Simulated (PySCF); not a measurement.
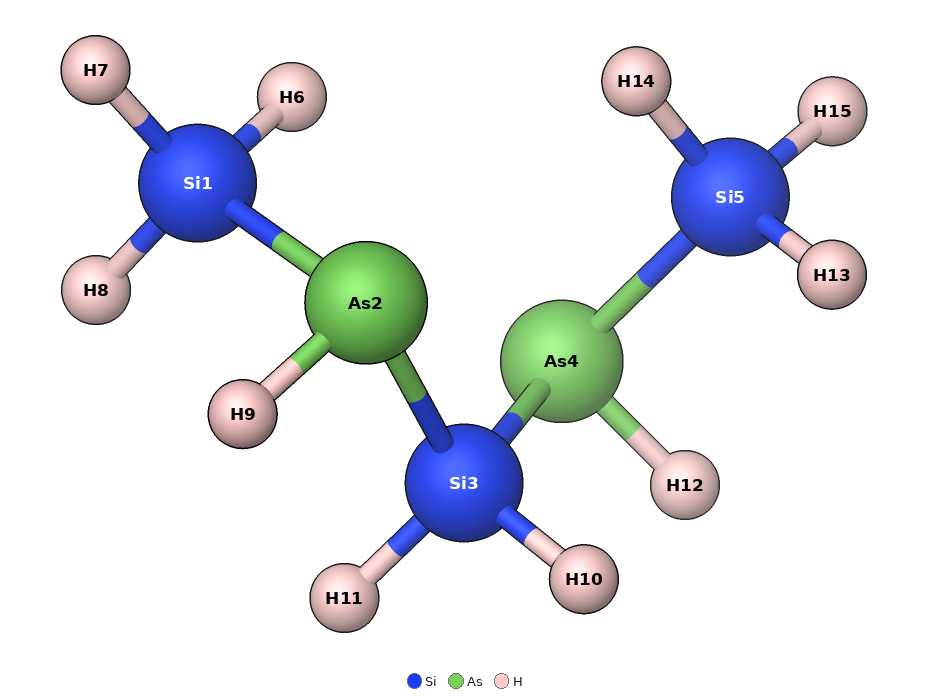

The computed structure is the end point of a GFN2-xTB optimisation. No frequency run is at hand to confirm it as a minimum. Properties computed with B3LYP/pcJ-1 (pcSseg-1 on As) indirect spin-spin coupling, non-relativistic, gas phase (PySCF 2.14.0). Isotopes: 1H, 29Si.

Give the spin–spin coupling constants of these pairs, with the number of bonds between them: Si3/H11, Si3/Si5, Si3/H15, Si3/H13, Si3/H8, Si3/H14, Si5/H10.

| pair | bonds apart | J (Hz) |
| --- | --- | --- |
| Si3, H11 | 1 | −217.3 |
| Si3, Si5 | 2 | −5.5 |
| Si3, H15 | 3 | −13.0 |
| Si3, H13 | 3 | −5.5 |
| Si3, H8 | 3 | −5.5 |
| Si3, H14 | 3 | −1.2 |
| Si5, H10 | 3 | −2.5 |

The geometry is semi-empirical. Around As, Si such bond lengths and angles can be off by a tenth of an ångström or more and by several degrees, and values that hang on the shape move with them.

The PySCF run behind this (15 atoms in its input) took 4.4 min on one thread of Arm Neoverse N1, with a peak memory of 1.3 GiB. The host was shared with other jobs.
